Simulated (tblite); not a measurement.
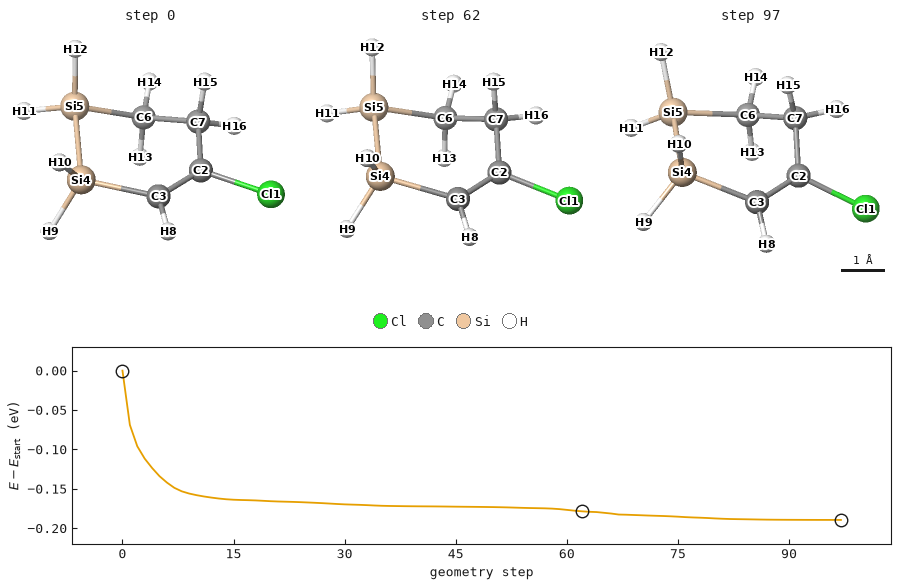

Frames of a relaxation of C4H9ClSi2, marked on the history of the run. A ball-and-stick model, seen from a free direction.

The calculation used GFN2-xTB geometry optimisation, gas phase (tblite). 

Q: Describe the path.

A: The atom that moves furthest after the best rigid fit is H9 (0.73 Å). By element the largest moves are H 0.73 Å, Cl 0.67 Å, C 0.23 Å, Si 0.22 Å. Near-neighbour distances that change, for instance: C3–Si4 1.841 → 1.885 Å, Si5–C6 1.869 → 1.911 Å, C2–C7 1.521 → 1.501 Å, C6–H13 1.110 → 1.091 Å. Among the angles between lasting bonds that change: Si5–Si4–H9 110.1° → 117.1°, Si4–C3–H8 111.8° → 118.2°, C2–C3–Si4 128.2° → 123.7°. Groups turn about C2–C7 by about 30°, Si4–Si5 by about 25°, C3–Si4 by about 25°. After 97 geometry steps the energy has fallen by 0.189 eV. The run took 0.87 s on 1 thread of Arm Neoverse V1 (shared host). From step 0 to 62: H16 moves most (0.34 Å), energy −0.178 eV. From step 62 to 97: H atoms move most (0.43 Å), energy −0.011 eV.

| step | E − E(0), eV |
| --- | --- |
| 0 | 0.0000 |
| 1 | -0.0688 |
| 2 | -0.0959 |
| 3 | -0.1116 |
| 4 | -0.1235 |
| 5 | -0.1339 |
| 6 | -0.1420 |
| 7 | -0.1487 |
| 8 | -0.1531 |
| 9 | -0.1559 |
| 10 | -0.1580 |
| 15 | -0.1638 |
| 19 | -0.1652 |
| 24 | -0.1669 |
| 28 | -0.1687 |
| 33 | -0.1706 |
| 37 | -0.1718 |
| 42 | -0.1723 |
| 47 | -0.1728 |
| 51 | -0.1733 |
| 56 | -0.1745 |
| 60 | -0.1766 |
| 65 | -0.1804 |
| 70 | -0.1835 |
| 74 | -0.1848 |
| 79 | -0.1870 |
| 83 | -0.1884 |
| 88 | -0.1891 |
| 92 | -0.1893 |
| 97 | -0.1894 |
